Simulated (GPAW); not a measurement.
# Screening of a field by 1T-NbSSe monolayer

Aim: the dipole that a field along the normal induces in 1T-NbSSe monolayer.

Method: GPAW, PAW setups; layer in a repeated cell with vacuum, relaxation of atoms and in-plane cell, in the first sound run; inputs show where later runs differ, in GPAW 26.7.0.

### 1. Starting point

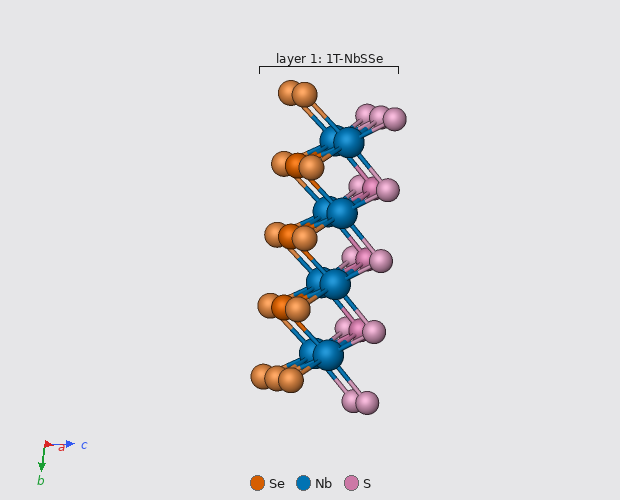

Start, viewed from the side, with the c axis across the page; selenium orange, niobium blue, sulfur pink. 1×3×1 cells are drawn. Some periodic images of atoms are drawn too.

The cell holds 3 atoms: 1 Se, 1 Nb and 1 S. Its edges and angles: a = 3.405 Å, b = 3.405 Å, c = 19.463 Å, α = 90.0°, β = 90.0°, γ = 120.0°. Vacuum lies along c.

### 2. Relaxation

Forces are removed first; all later runs use this geometry.

The input, run.py:

```python
import json
import numpy as np
from ase import Atoms
from ase.filters import FrechetCellFilter
from ase.optimize import BFGS
from gpaw import GPAW, PW

slab = Atoms(
    ['Se', 'Nb', 'S'],
    positions=[
        [1.70250, 0.98294, 8.00000],
        [0.00000, 0.00000, 9.84492],
        [-0.00000, 1.96588, 11.46277]],
    cell=[[3.405, 0.0, 0.0], [-1.7025, 2.94882, 0.0], [0.0, 0.0, 19.4628]],
    pbc=[True, True, True])

slab.calc = GPAW(mode=PW(600), xc='PBE', kpts={'size': (9, 9, 1), 'gamma': True},
                 occupations={'name': 'fermi-dirac', 'width': 0.05}, nbands='160%',
                 convergence={'density': 1e-05}, maxiter=200,
                 symmetry={'tolerance': 1e-3}, txt='slab.txt')
result = {}
# The in-plane cell is free; stress needs a cell that repeats along all three vectors
path = []
opt = BFGS(FrechetCellFilter(slab, mask=[1, 1, 0, 0, 0, 1]), maxstep=0.2)
opt.attach(lambda: path.append((slab.get_potential_energy(), slab.positions.tolist(), slab.get_forces().tolist())))
result['relaxed'] = bool(opt.run(fmax=0.02, steps=45))
result['path'] = path
result['cell'] = slab.cell.tolist()
print('in-plane lattice', slab.cell.cellpar().round(4)[[0, 1, 5]])
energy = slab.get_potential_energy()
fermi = slab.calc.get_fermi_level()
v = slab.calc.get_electrostatic_potential().mean((0, 1)) - fermi
n = slab.calc.get_pseudo_density().mean((0, 1))
L = slab.cell[2, 2]
z = np.arange(len(v)) * L / len(v)
low, high = slab.positions[:, 2].min(), slab.positions[:, 2].max()
below, above = np.interp([low - 5.8, high + 5.8], z, v)
slopes = [np.interp(x, z, np.gradient(v, z)) for x in (low - 5.8, high + 5.8)]
eps = np.array([[slab.calc.get_eigenvalues(k, s) for k in range(len(slab.calc.get_ibz_k_points()))]
                for s in range(slab.calc.get_number_of_spins())]) - fermi
top, bottom = eps[eps < 0].max(), eps[eps > 0].min()
dipole = slab.get_dipole_moment()[2]
print(f'energy {energy:.4f} eV, Fermi level {fermi:.4f} eV, dipole {dipole:.5f} e A')
print(f'potential 5.8 A off the faces, from the Fermi level: lower {below:.4f} eV, upper {above:.4f} eV')
print(f'slope of the potential there: lower {slopes[0]:.5f}, upper {slopes[1]:.5f} eV/A')
print(f'nearest levels on the mesh: {top:.4f} and {bottom:.4f} eV')
print('magnetic moment', round(slab.get_magnetic_moment(), 3))
result.update(energy=energy, fermi=fermi, dipole=dipole, below=below, above=above, slopes=slopes, edges=[top, bottom],
              z=z.tolist(), v=v.tolist(), n=n.tolist(), positions=slab.positions.tolist(),
              forces=slab.get_forces(apply_constraint=False).tolist(), moments=slab.get_magnetic_moments().tolist())
json.dump(result, open('result.json', 'w'))
```

On the command line:

```bash
$ OMP_NUM_THREADS=1 OPENBLAS_NUM_THREADS=1 python run.py
```

Log:

```text
Step          Energy          fmax
BFGS:    0      -20.559109        1.408395
BFGS:    1      -20.616095        1.143846
BFGS:    2      -20.709988        0.404146
BFGS:    3      -20.714700        0.269953
BFGS:    4      -20.719058        0.177474
BFGS:    5      -20.727594        0.202139
BFGS:    6      -20.730789        0.121508
BFGS:    7      -20.731526        0.045705
BFGS:    8      -20.731580        0.021202
BFGS:    9      -20.731586        0.005793
in-plane lattice [  3.4308   3.4308 120.    ]
energy -20.7207 eV, Fermi level -1.2060 eV, dipole -0.03039 e A
potential 5.8 A off the faces, from the Fermi level: lower 5.0787 eV, upper 5.2082 eV
slope of the potential there: lower -0.02780, upper -0.02776 eV/A
nearest levels on the mesh: -0.0295 and 0.0157 eV
magnetic moment 0.0
```

Wall time 3.2 min (1 thread of Arm Neoverse V2, shared host); peak memory 0.33 GiB.

This step gave:

| Item | Value |
| --- | --- |
| dipole along the normal | -0.03039 e·Å |
| levels nearest the Fermi level on the mesh | -0.02949, 0.01565 eV from the Fermi level |

The electrostatic potential energy of an electron (without an applied field's), less the Fermi level, planar mean by z:

| z (Å) | electrostatic potential energy of an electron (without an applied field's), less the Fermi level, planar mean (eV) |
| --- | --- |
| 0 | 5.14 |
| 1 | 5.12 |
| 2 | 5.09 |
| 3 | 5.06 |
| 4 | 5.03 |
| 5 | 5.00 |
| 6 | 4.90 |
| 7 | 3.28 |
| 8 | -17.0 |
| 9 | -4.91 |
| 10 | -18.3 |
| 11 | -10.2 |
| 12 | 0.124 |
| 13 | 5.11 |
| 14 | 5.29 |
| 15 | 5.27 |
| 16 | 5.24 |
| 17 | 5.21 |
| 18 | 5.18 |
| 19 | 5.16 |

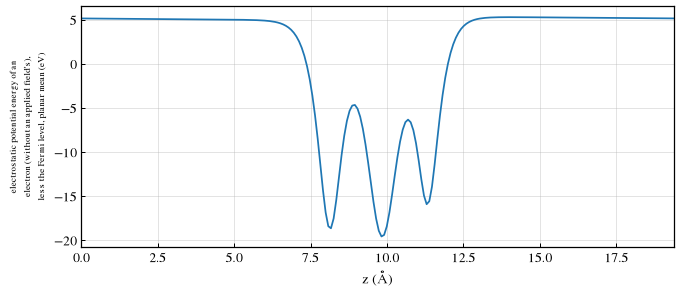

Electrostatic potential energy of an electron (without an applied field's), less the Fermi level, planar mean, plotted against z.

Table of pseudo valence density, planar mean by z:

| z (Å) | pseudo valence density, planar mean (e/Å³) |
| --- | --- |
| 4 | 9.9e-6 |
| 6 | 0.00413 |
| 8 | 0.245 |
| 10 | 1.06 |
| 12 | 0.237 |
| 14 | 5.1e-4 |
| 16 | 0 |

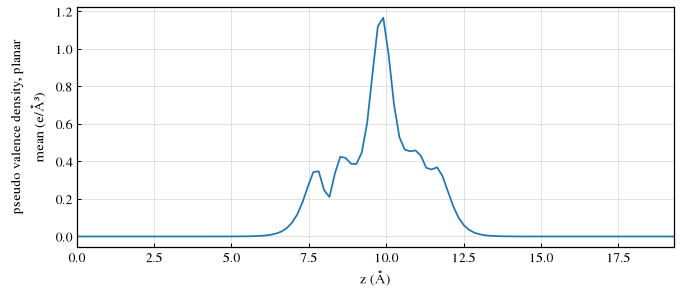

Pseudo valence density, planar mean against z.

The relaxation lowered the energy of the cell by 0.173 eV (energies extrapolated to zero smearing; the optimiser's log prints free energies). The largest force left on a free atom is 0.0058 eV/Å.

### 3. The slab's potential

With the geometry fixed, the planar mean of the potential gives the vacuum level on each side.

This step: GPAW, PAW setups; slab in vacuum (GPAW 26.7.0).

The cell differs from the one that the last finished run ended in (c 19.463 → 19.203 Å).

run.py, as its differences from that of step 2:

```diff
@@ -3,4 +3,2 @@
 from ase import Atoms
-from ase.filters import FrechetCellFilter
-from ase.optimize import BFGS
 from gpaw import GPAW, PW
@@ -10,21 +8,14 @@
     positions=[
-        [1.70250, 0.98294, 8.00000],
-        [0.00000, 0.00000, 9.84492],
-        [-0.00000, 1.96588, 11.46277]],
-    cell=[[3.405, 0.0, 0.0], [-1.7025, 2.94882, 0.0], [0.0, 0.0, 19.4628]],
-    pbc=[True, True, True])
+        [1.71539, 0.99038, 8.00000],
+        [0.00000, -0.00000, 9.71232],
+        [0.00000, 1.98077, 11.20305]],
+    cell=[[3.43078, 0.0, 0.0], [-1.71539, 2.97115, 0.0], [0.0, 0.0, 19.203]],
+    pbc=[True, True, False])
 
-slab.calc = GPAW(mode=PW(600), xc='PBE', kpts={'size': (9, 9, 1), 'gamma': True},
+slab.calc = GPAW(mode=PW(400), xc='PBE', kpts={'size': (9, 9, 1), 'gamma': True},
                  occupations={'name': 'fermi-dirac', 'width': 0.05}, nbands='160%',
                  convergence={'density': 1e-05}, maxiter=200,
+                 poissonsolver={'dipolelayer': 'xy'},
                  symmetry={'tolerance': 1e-3}, txt='slab.txt')
 result = {}
-# The in-plane cell is free; stress needs a cell that repeats along all three vectors
-path = []
-opt = BFGS(FrechetCellFilter(slab, mask=[1, 1, 0, 0, 0, 1]), maxstep=0.2)
-opt.attach(lambda: path.append((slab.get_potential_energy(), slab.positions.tolist(), slab.get_forces().tolist())))
-result['relaxed'] = bool(opt.run(fmax=0.02, steps=45))
-result['path'] = path
-result['cell'] = slab.cell.tolist()
-print('in-plane lattice', slab.cell.cellpar().round(4)[[0, 1, 5]])
 energy = slab.get_potential_energy()
```

Log:

```text
energy -20.6866 eV, Fermi level -1.1551 eV, dipole -0.02218 e A
potential 5.8 A off the faces, from the Fermi level: lower 4.9493 eV, upper 5.3444 eV
slope of the potential there: lower -0.00002, upper 0.00004 eV/A
nearest levels on the mesh: -0.0299 and 0.0156 eV
magnetic moment 0.0
```

It took 12 s on 1 thread; peak memory 0.18 GiB.

This step gave:

* dipole along the normal: -0.02218 e·Å
* levels nearest the Fermi level on the mesh: -0.02993, 0.01564 eV from the Fermi level
* upper work function: 5.344 eV
* lower work function: 4.949 eV

Electrostatic potential energy of an electron (without an applied field's), less the Fermi level, planar mean against z:

| z (Å) | electrostatic potential energy of an electron (without an applied field's), less the Fermi level, planar mean (eV) |
| --- | --- |
| 0 | 5.15 |
| 1 | 4.95 |
| 2 | 4.95 |
| 3 | 4.95 |
| 4 | 4.95 |
| 5 | 4.94 |
| 6 | 4.83 |
| 7 | 2.46 |
| 8 | -18.7 |
| 9 | -6.19 |
| 10 | -15.6 |
| 11 | -13.3 |
| 12 | 1.82 |
| 13 | 5.20 |
| 14 | 5.34 |
| 15 | 5.34 |
| 16 | 5.34 |
| 17 | 5.34 |
| 18 | 5.34 |
| 19 | 5.26 |

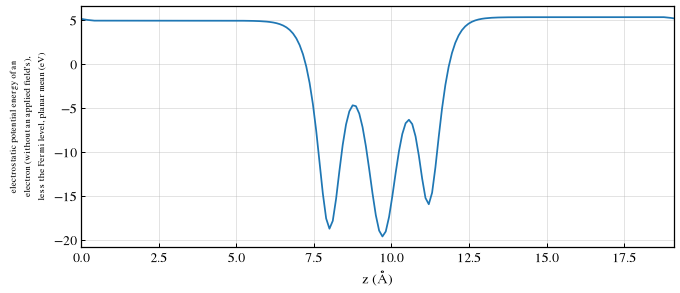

Electrostatic potential energy of an electron (without an applied field's), less the Fermi level, planar mean against z.

Pseudo valence density, planar mean against z:

| z (Å) | pseudo valence density, planar mean (e/Å³) |
| --- | --- |
| 4 | 1.5e-5 |
| 5 | 3.1e-4 |
| 6 | 0.00616 |
| 7 | 0.122 |
| 8 | 0.239 |
| 9 | 0.420 |
| 10 | 0.880 |
| 11 | 0.418 |
| 12 | 0.179 |
| 13 | 0.00817 |
| 14 | 3.4e-4 |
| 15 | 1.5e-5 |

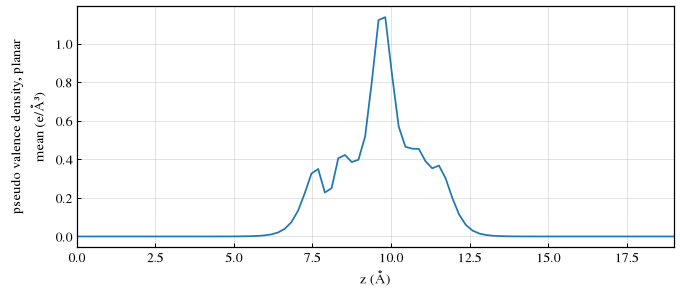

Pseudo valence density, planar mean against z.

The potential is flat to 4.0e-5 eV/Å where it is read, so the vacuum is wide enough.

### 4. Field on

A uniform field along the normal polarises the slab; the atoms stay fixed, so this is the electronic response alone.

run.py, as its differences from that of step 3:

```diff
@@ -4,2 +4,3 @@
 from gpaw import GPAW, PW
+from gpaw.external import ConstantElectricField
 
@@ -18,2 +19,3 @@
                  poissonsolver={'dipolelayer': 'xy'},
+                 external=ConstantElectricField(-0.2, [0, 0, 1]),
                  symmetry={'tolerance': 1e-3}, txt='slab.txt')
```

Log:

```text
energy -20.6970 eV, Fermi level -1.1470 eV, dipole -0.08143 e A
potential 5.8 A off the faces, from the Fermi level: lower 4.4123 eV, upper 5.8577 eV
slope of the potential there: lower -0.00001, upper 0.00005 eV/A
nearest levels on the mesh: -0.0286 and 0.0158 eV
magnetic moment 0.0
```

Wall time 35 s (1 thread); peak memory 0.25 GiB.

This step gave:

```yaml
dipole_along_the_normal: -0.08143 e·Å
levels_nearest_the_fermi_level_on_the_mesh: -0.02862, 0.01585 eV from the Fermi level
potential_below_the_slab_the_applied_field_s_own_ramp_left_out: 4.412 eV from the Fermi level
potential_above_the_slab_the_applied_field_s_own_ramp_left_out: 5.858 eV from the Fermi level
```

The electrostatic potential energy of an electron (without an applied field's), less the Fermi level, planar mean by z:

| z (Å) | electrostatic potential energy of an electron (without an applied field's), less the Fermi level, planar mean (eV) |
| --- | --- |
| 0 | 5.14 |
| 2 | 4.41 |
| 4 | 4.41 |
| 6 | 4.30 |
| 8 | -19.0 |
| 10 | -15.6 |
| 12 | 2.26 |
| 14 | 5.85 |
| 16 | 5.86 |
| 18 | 5.86 |

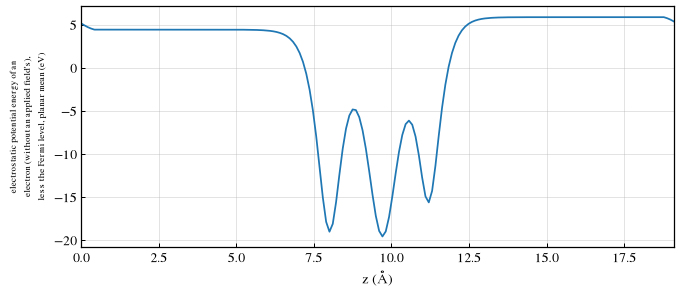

Electrostatic potential energy of an electron (without an applied field's), less the Fermi level, planar mean against z.

The dipole is now -0.0814 e Å, against -0.022 in the run without a field.

### 5. In a field

run.py, as its differences from that of step 4:

```diff
@@ -19,3 +19,3 @@
                  poissonsolver={'dipolelayer': 'xy'},
-                 external=ConstantElectricField(-0.2, [0, 0, 1]),
+                 external=ConstantElectricField(-0.1, [0, 0, 1]),
                  symmetry={'tolerance': 1e-3}, txt='slab.txt')
```

Log:

```text
energy -20.6903 eV, Fermi level -1.1507 eV, dipole -0.05185 e A
potential 5.8 A off the faces, from the Fermi level: lower 4.6802 eV, upper 5.6005 eV
slope of the potential there: lower -0.00001, upper 0.00004 eV/A
nearest levels on the mesh: -0.0293 and 0.0157 eV
magnetic moment 0.0
```

Wall time 35 s (1 thread); peak memory 0.26 GiB.

Numbers from this step:

```yaml
dipole_along_the_normal: -0.05185 e·Å
levels_nearest_the_fermi_level_on_the_mesh: -0.02926, 0.01574 eV from the Fermi level
potential_below_the_slab_the_applied_field_s_own_ramp_left_out: 4.680 eV from the Fermi level
potential_above_the_slab_the_applied_field_s_own_ramp_left_out: 5.601 eV from the Fermi level
```

Electrostatic potential energy of an electron (without an applied field's), less the Fermi level, planar mean against z:

| z (Å) | electrostatic potential energy of an electron (without an applied field's), less the Fermi level, planar mean (eV) |
| --- | --- |
| 0 | 5.14 |
| 2 | 4.68 |
| 4 | 4.68 |
| 6 | 4.56 |
| 8 | -18.9 |
| 10 | -15.6 |
| 12 | 2.04 |
| 14 | 5.59 |
| 16 | 5.60 |
| 18 | 5.60 |

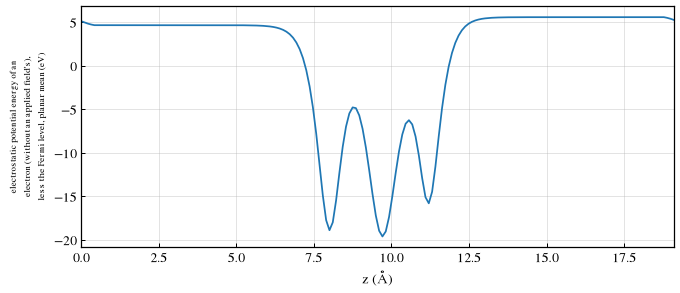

Electrostatic potential energy of an electron (without an applied field's), less the Fermi level, planar mean, plotted against z.

The dipole is now -0.0518 e Å, against -0.022 in the run without a field.

### 6. In a field

run.py, as its differences from that of step 5:

```diff
@@ -19,3 +19,3 @@
                  poissonsolver={'dipolelayer': 'xy'},
-                 external=ConstantElectricField(-0.1, [0, 0, 1]),
+                 external=ConstantElectricField(-0.05, [0, 0, 1]),
                  symmetry={'tolerance': 1e-3}, txt='slab.txt')
```

Log:

```text
energy -20.6881 eV, Fermi level -1.1528 eV, dipole -0.03705 e A
potential 5.8 A off the faces, from the Fermi level: lower 4.8146 eV, upper 5.4723 eV
slope of the potential there: lower -0.00002, upper 0.00004 eV/A
nearest levels on the mesh: -0.0296 and 0.0157 eV
magnetic moment 0.0
```

It took 35 s on 1 thread; peak memory 0.25 GiB.

### 7. Field on

run.py, as its differences from that of step 6:

```diff
@@ -19,3 +19,3 @@
                  poissonsolver={'dipolelayer': 'xy'},
-                 external=ConstantElectricField(-0.05, [0, 0, 1]),
+                 external=ConstantElectricField(0.05, [0, 0, 1]),
                  symmetry={'tolerance': 1e-3}, txt='slab.txt')
```

Log:

```text
energy -20.6859 eV, Fermi level -1.1577 eV, dipole -0.00746 e A
potential 5.8 A off the faces, from the Fermi level: lower 5.0844 eV, upper 5.2168 eV
slope of the potential there: lower -0.00002, upper 0.00004 eV/A
nearest levels on the mesh: -0.0303 and 0.0156 eV
magnetic moment 0.0
```

Elapsed: 35 s, on 1 thread; peak memory 0.25 GiB.

### 8. Field on

run.py, as its differences from that of step 7:

```diff
@@ -19,3 +19,3 @@
                  poissonsolver={'dipolelayer': 'xy'},
-                 external=ConstantElectricField(0.05, [0, 0, 1]),
+                 external=ConstantElectricField(0.1, [0, 0, 1]),
                  symmetry={'tolerance': 1e-3}, txt='slab.txt')
```

Log:

```text
energy -20.6859 eV, Fermi level -1.1604 eV, dipole 0.00734 e A
potential 5.8 A off the faces, from the Fermi level: lower 5.2197 eV, upper 5.0894 eV
slope of the potential there: lower -0.00002, upper 0.00004 eV/A
nearest levels on the mesh: -0.0307 and 0.0155 eV
magnetic moment 0.0
```

Run time: 35 s. Hardware: 1 thread; peak memory 0.26 GiB.

Electrostatic potential energy of an electron (without an applied field's), less the Fermi level, planar mean against z:

| z (Å) | electrostatic potential energy of an electron (without an applied field's), less the Fermi level, planar mean (eV) |
| --- | --- |
| 0 | 5.15 |
| 2 | 5.22 |
| 4 | 5.22 |
| 6 | 5.09 |
| 8 | -18.6 |
| 10 | -15.7 |
| 12 | 1.60 |
| 14 | 5.08 |
| 16 | 5.09 |
| 18 | 5.09 |

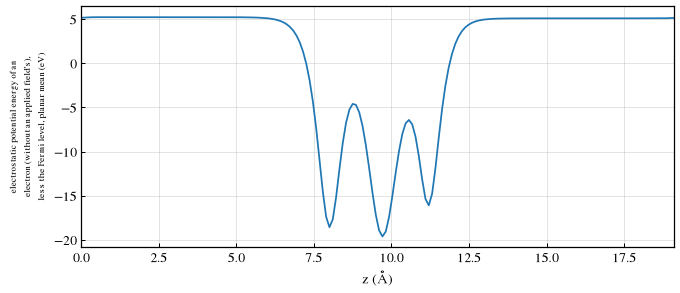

Electrostatic potential energy of an electron (without an applied field's), less the Fermi level, planar mean, plotted against z.

The dipole is now 0.00734 e Å, against -0.022 in the run without a field.

### 9. Field on

run.py, as its differences from that of step 8:

```diff
@@ -19,3 +19,3 @@
                  poissonsolver={'dipolelayer': 'xy'},
-                 external=ConstantElectricField(0.1, [0, 0, 1]),
+                 external=ConstantElectricField(0.2, [0, 0, 1]),
                  symmetry={'tolerance': 1e-3}, txt='slab.txt')
```

Log:

```text
energy -20.6881 eV, Fermi level -1.1664 eV, dipole 0.03696 e A
potential 5.8 A off the faces, from the Fermi level: lower 5.4915 eV, upper 4.8352 eV
slope of the potential there: lower -0.00003, upper 0.00004 eV/A
nearest levels on the mesh: -0.0315 and 0.0154 eV
magnetic moment 0.0
```

It took 35 s on 1 thread; peak memory 0.25 GiB.

The dipole is now 0.0370 e Å, against -0.022 in the run without a field.

(Part 1 of 2 ends here.)

[Logs are printed without paths, hosts, clocks, repeated set-up lines and the standing remarks that a program may print on its own settings, such as how far it seeks lower states.]

[Hosts, paths, dates, database ids (printed as entryN), source tags and the programs' standing remarks are cut or masked in the printed files.]
